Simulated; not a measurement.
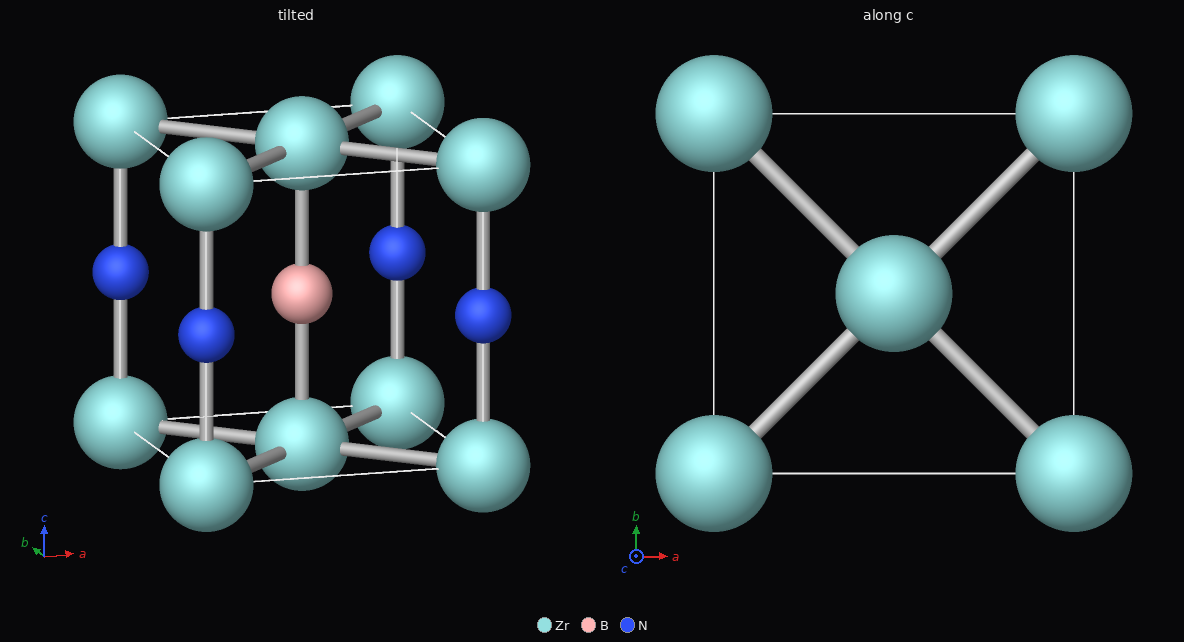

View slightly off an axis and along the c axis, drawn as a ball-and-stick model. Thin lines show the conventional unit cell, with boundary atoms drawn in all their periodic places. Cell: a = 4.15 Å, b = 4.15 Å, c = 4.42 Å, α = 90.00°, β = 90.00°, γ = 90.00°.

Origin of the cell: a random cell made by a generator, so it need not be a real form of the compound. Earlier steps of the study may have refined or changed the cell and positions. It was run through an electronic-structure code as a DFT input.

State composition, symmetry and coordination.

The material is Zr2BN. The lattice is primitive tetragonal and the space group P4/mmm (No. 123). One cell contains 2 Zr, 1 B, 1 N, 4 atoms in all. The coordination shell of B holds two Zr in a linear arrangement at about 2.2 Å. The neighbours of N are two Zr in a linear arrangement at about 2.2 Å. Zr takes two kinds of site: 1a with four Zr and two N in a distorted octahedral arrangement (about 2.9 Å to Zr, 2.2 Å to N); 1c with four Zr and two B in a distorted octahedral arrangement (about 2.9 Å to Zr, 2.2 Å to B). The bonds build a three-dimensional framework.

All computed values are from DFT PBE, scalar-relativistic, plane waves, PAW. Settings: E_cut = 420 eV, 12×12×10 k-points, Gaussian smearing of 0.1 eV, no spin polarisation.

What is the electronic character?

A metal: bands cross the Fermi level.

What net charge does each kind of atom have (Bader)?

Zr +0.56 to +0.98 e; B -0.41 e; N -1.14 e.

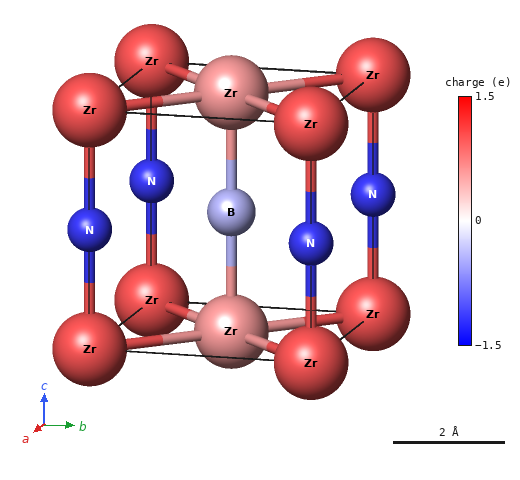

The atoms coloured by those charges. The run's cell of 4 atoms is drawn.

Does the calculation find this structure at rest?

Yes. All forces vanish to within 0.01 eV/Å. The pressure is 0.0 GPa, close to zero.

Time and hardware: the PBE single point behind this (4 atoms in its input) took 69 s of wall time on one thread of Arm Neoverse V2, with a peak memory of 0.58 GiB. Launch command: `dft run input.yaml --threads 1 --pin off --max-ram 2560MiB --backend cpu --events-out ev --progress --plain --runs-dir out`. The host was shared, so the time is rough. The program was a development build.
